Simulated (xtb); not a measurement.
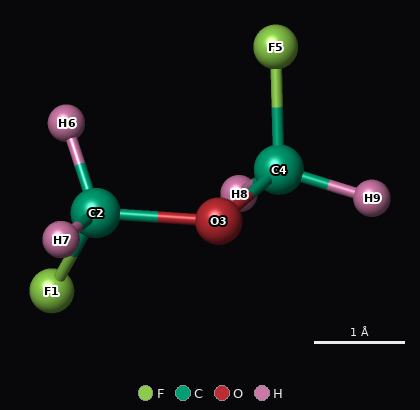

Figure 1. The input geometry (ball-and-stick view, seen at a tilt; atoms are numbered from 1 in the order of the input). Bond lengths as drawn: C–F 1.38 Å, C–H 1.09 Å and C–O 1.38 Å.

Polarizability calculation, with input and output: C₂H₄F₂O

System: C₂H₄F₂O, SMILES FCOCF.
Method: PTB (xtb 6.7.1 later snapshot).

The geometry comes from this level: PBE0-D4/def2-TZVP.

Log:
```
* xtb version 6.7.1
   ID    Z sym.   atoms
    1    9 F      1, 5
    2    6 C      2, 4
    3    8 O      3
    4    1 H      6-9

           -------------------------------------------------
          |                Calculation Setup                |
           -------------------------------------------------

          program call               : xtb start.xyz --ptb --input detailed.inp --alpha --parallel 1
          coordinate file            : start.xyz
          omp threads                :                     1

           -------------------------------------------------
          |                      P T B                      |
           -------------------------------------------------

                              @@@ @

          ...................................................
          :                      SETUP                      :
          :.................................................:
          :  # atomic orbitals                  85          :
          :  # shells                           37          :
          :  # electrons                        32          :
          :  # open shells                       0          :
          :  max. iterations                     2          :
          :  Hamiltonian                       PTB          :
          :  PC potential                    false          :
          :  electronic temp.          300.0000000     K    :
          :  -> integral cutoff          0.2500000E+02      :
          :  verbosity level                     2          :
          ...................................................

          --- Calculation progress: ---
              1st iteration...
              2nd iteration...
          --- Two-step SCF done. ---

           -------------------------------------------------
          |                Property Printout                |
           -------------------------------------------------

    * Orbital Energies and Occupations

         #    Occupation            Energy/Eh            Energy/eV
      -------------------------------------------------------------
         1        2.0000           -1.4267520             -38.8239
       ...           ...                  ...                  ...
         4        2.0000           -0.9024202             -24.5561
         5        2.0000           -0.8129236             -22.1208
         6        2.0000           -0.6800076             -18.5039
         7        2.0000           -0.6769086             -18.4196
         8        2.0000           -0.6605931             -17.9757
         9        2.0000           -0.6193851             -16.8543
        10        2.0000           -0.6112415             -16.6327
        11        2.0000           -0.5633579             -15.3297
        12        2.0000           -0.5138536             -13.9827
        13        2.0000           -0.5043314             -13.7236
        14        2.0000           -0.4662608             -12.6876
        15        2.0000           -0.4459368             -12.1346
        16        2.0000           -0.4429794             -12.0541 (HOMO)
        17                          0.1593740               4.3368 (LUMO)
        18                          0.1892006               5.1484
        19                          0.2273896               6.1876
        20                          0.2468505               6.7171
        21                          0.2645400               7.1985
        22                          0.2738541               7.4519
        23                          0.2871433               7.8136
        24                          0.3503801               9.5343
        25                          0.4274918              11.6326
        26                          0.4378102              11.9134
        27                          0.4516082              12.2889
       ...                                ...                  ...
        85                        217.7521799            5925.3384
      -------------------------------------------------------------
                  HL-Gap            0.6023535 Eh           16.3909 eV
             Fermi-level            0.0000000 Eh            0.0000 eV

    * Atomic partial charges (q)     Shell populations (p)
    ------------------------------------------------------------------------------------
      #  sym   q                     1          2          3          4          5
    ------------------------------------------------------------------------------------
      1  F    -0.12796               1.27926    0.46097    3.96727    1.36210    0.05836
      2  C     0.02293               0.52807    0.24783    2.02366    0.63818    0.53934
      3  O    -0.02378               1.06868    0.34790    3.44172    1.06317    0.10231
      4  C     0.02291               0.52804    0.24781    2.02360    0.63822    0.53941
      5  F    -0.12813               1.27927    0.46099    3.96732    1.36221    0.05834
      6  H     0.05236               0.68418    0.14442    0.11904
      7  H     0.06456               0.68290    0.13478    0.11777
      8  H     0.05232               0.68425    0.14443    0.11901
      9  H     0.06480               0.68275    0.13471    0.11774
    ------------------------------------------------------------------------------------
      total:   0.00000

Wiberg/Mayer (AO) data.
largest (>0.10) Wiberg bond orders for each atom

 ---------------------------------------------------------------------------
     #   Z sym  total        # sym  WBO       # sym  WBO       # sym  WBO
 ---------------------------------------------------------------------------
     1   9      1.094 --     2      1.048
     2   6      4.036 --     1      1.048     3      1.047     6      0.967
                             7      0.966
     3   8      2.161 --     4      1.047     2      1.047
     4   6      4.036 --     5      1.048     3      1.047     8      0.967
                             9      0.966
     5   9      1.094 --     4      1.048
     6   1      0.990 --     2      0.967
     7   1      0.991 --     2      0.966
     8   1      0.990 --     4      0.967
     9   1      0.991 --     4      0.966
 ---------------------------------------------------------------------------

Topologies differ in total number of bonds
Writing topology from bond orders to xtbtopo.mol

 --------------------------------------
    Molecular dipole moment (a.u.)
    X        Y        Z
 --------------------------------------
    0.0208  -0.0215   0.0252
 --------------------------------------
    Total dipole moment (a.u. / Debye):
    0.0392   0.0996

 --------------------------------------
    Molecular quadrupole tensor: (a.u.)
         X         Y         Z
    X    3.8604
    Y    7.1495   -0.9573
    Z    0.5733   -7.9804   -2.9031

 --------------------------------------
    Numerical polarizability tensor: (a.u.)
         X         Y         Z
    X   28.7697   -0.0232   -1.7582
    Y   -0.0232   26.5625   -0.1033
    Z   -1.7582   -0.1033   28.1000
 --------------------------------------
    Total isotropic dipole polarizability (a.u. / Å³):
   27.8108   4.1211

------------------------------------------------------------------------
------------------------------------------------------------------------
 total:
 *  cpu-time:     0 d,  0 h,  0 min,  0.026 sec
 * ratio c/w:     1.000 speedup
 SCF:
 *  cpu-time:     0 d,  0 h,  0 min,  0.025 sec
 * ratio c/w:     1.000 speedup
```

The run was set up as follows.

Input (start.xyz):
```
9

F      1.15050000    -1.07390000    -1.10700000
C      0.92060000     0.21760000    -0.69410000
O     -0.43280000     0.43520000    -0.52530000
C     -0.97730000    -0.15180000     0.59990000
F     -0.60140000     0.53680000     1.72950000
H      1.47700000     0.36600000     0.23620000
H      1.25570000     0.89350000    -1.48070000
H     -0.64310000    -1.18640000     0.72280000
H     -2.06070000    -0.08330000     0.50170000
```

File detailed.inp:
```
$chrg 0
$spin 0
$end
```

Launched with:
```bash
xtb start.xyz --ptb --input detailed.inp --alpha --parallel 1 > out.txt
```

Summary:

- outcome: converged
- electrons treated: 32
- HOMO: −12.05 eV
- LUMO: 4.34 eV
- dipole moment: 0.10 D
- hardware: 1 thread of Arm Neoverse V2, 24 GiB of memory available, shared host
- peak memory: 0.073 GiB
